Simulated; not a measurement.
# ClH5OSi: the cost of one run

Program: an electronic-structure code. Level of theory: RKS PBE0-D4/def2-SVP. These are calculated values, not measurements.

## (1) Starting point

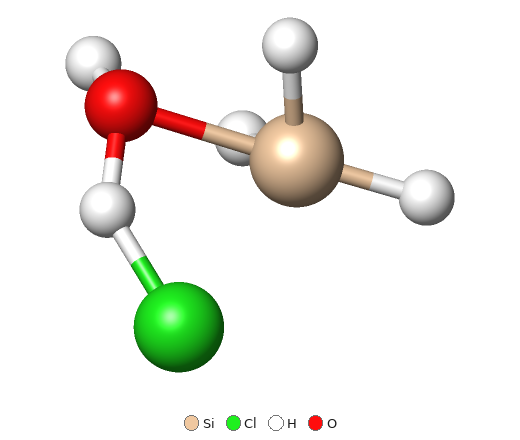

Start, viewed from a chosen angle; silicon light orange, chlorine green, hydrogen white, oxygen red.

As a file:

```xyz
8

Si    0.0000    0.0000    0.0000
Cl    0.0000    0.0000    2.4800
H     1.3768    0.0000   -0.4862
H    -0.6877    1.1914   -0.4862
H    -0.6877   -1.1914   -0.4862
O    -1.8790    0.0000    0.6243
H    -2.4241   -0.6297    0.0530
H    -1.3553    0.0000    1.7690
```

## (2) A restrained relaxation towards end A

Springs on the bonds that form and break draw the guess towards this end; the thresholds are loose.

Input file input.yaml:

```yaml
crystal:
  periodic: [false, false, false]
  atoms:
    - { symbol: Si, position_ang: [0.0, 0.0, 0.0] }
    - { symbol: Cl, position_ang: [0.0, 0.0, 2.48] }
    - { symbol: H, position_ang: [1.3768, 0.0, -0.4862] }
    - { symbol: H, position_ang: [-0.6877, 1.1914, -0.4862] }
    - { symbol: H, position_ang: [-0.6877, -1.1914, -0.4862] }
    - { symbol: O, position_ang: [-1.879, 0.0, 0.6243] }
    - { symbol: H, position_ang: [-2.4241, -0.6297, 0.053] }
    - { symbol: H, position_ang: [-1.3553, 0.0, 1.769] }
basis:
  gaussian: { orbitals: def2-SVP }
hamiltonian:
  xc: pbe0
  dispersion: d4
relax:
  f_tol: 0.15
  max_steps: 25
  restrain:
    - { distance: [0, 5], at: 2.88, k: 30.0 }
    - { distance: [7, 1], at: 2.57, k: 30.0 }
    - { distance: [0, 1], at: 2.13, k: 30.0 }
    - { distance: [7, 5], at: 1.01, k: 30.0 }
```

The run is started by

```bash
$ dft run input.yaml --threads 1 --pin off --max-ram 2048MiB --backend cpu --events-out ev --progress --plain --runs-dir out
```

Q: Estimate wall time and peak memory on 1 thread of Arm Neoverse V1, shared host.

About 27 s, with a peak of 0.16 GiB.
